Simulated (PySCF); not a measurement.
C₇H₁₃NSi (SMILES C/N=C\C/C(C)=C1/C[SiH2]1)

The calculation's input:

```
{"job": {"kind": "nmr", "xc": "PBE0", "basis": "pcSseg-1"}, "charge": 0, "multiplicity": 1}
C      3.615878     0.596020     0.562538
N      2.905584     0.183285    -0.610702
C      1.669114    -0.023382    -0.626721
C      0.667500     0.102172     0.498920
C     -0.651618    -0.511428     0.125819
C     -0.687020    -2.013680     0.123079
C     -1.694848     0.226273    -0.204995
C     -3.114607     0.004596    -0.659161
Si    -2.587976     1.821829    -0.482296
H      4.293383     1.397377     0.265756
H      2.988198     0.940469     1.391215
H      4.226330    -0.243650     0.900686
H      1.257299    -0.320760    -1.586523
H      1.069295    -0.383656     1.393375
H      0.531426     1.165884     0.718105
H     -0.533071    -2.395919     1.132868
H      0.108607    -2.410128    -0.507494
H     -1.644578    -2.373356    -0.243473
H     -3.783735    -0.451702     0.060643
H     -3.234142    -0.445305    -1.637835
H     -3.077639     2.560173     0.670643
H     -2.333790     2.594272    -1.686081
```

Launched as:

```sh
OMP_NUM_THREADS=1 python probes_run.py task.json out
```

Geometry: GFN2-xTB.

These are results of PBE0/pcSseg-1, SCF density, gas phase, non-relativistic (PySCF), not measurements.

> What will maps of the electron density and electron localisation function show?

C–C (1.32 Å): ρ is about 2.3 e/Å³ halfway; the ELF peaks at about 0.90 between the atoms (a short, multiple covalent bond).
C–Si (1.85 Å): ρ is about 0.85 e/Å³ halfway; the ELF peaks at about 0.85 between the atoms: localised, covalent bonding.
C–H (1.09 Å): the density is about 2 e/Å³ at the midpoint; the ELF climbs to about 1 towards the hydrogen, as it does in any bond to H: an ordinary covalent bond to hydrogen.
C–C (1.50 Å): ρ is about 1.7 e/Å³ halfway; the ELF peaks at about 0.95 between the atoms: a shared electron pair.

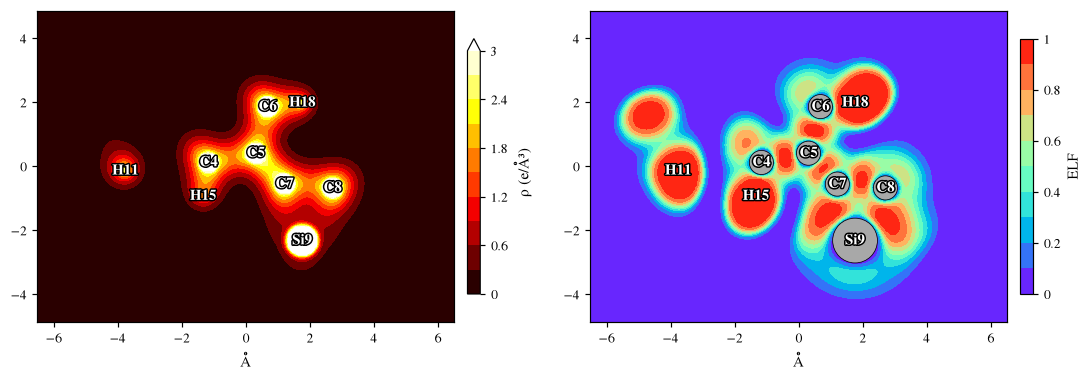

Computed electron density and electron localisation function on the plane of atoms C7, C8 and Si9, in this order. Grey discs cover the atomic cores in the ELF map. 

The PBE0/pcSseg-1 NMR shielding run behind this (22 atoms in its input) took 1.7 min (wall time) on one thread of Arm Neoverse N1, with a peak memory of 1.1 GiB. The host was shared with other jobs.
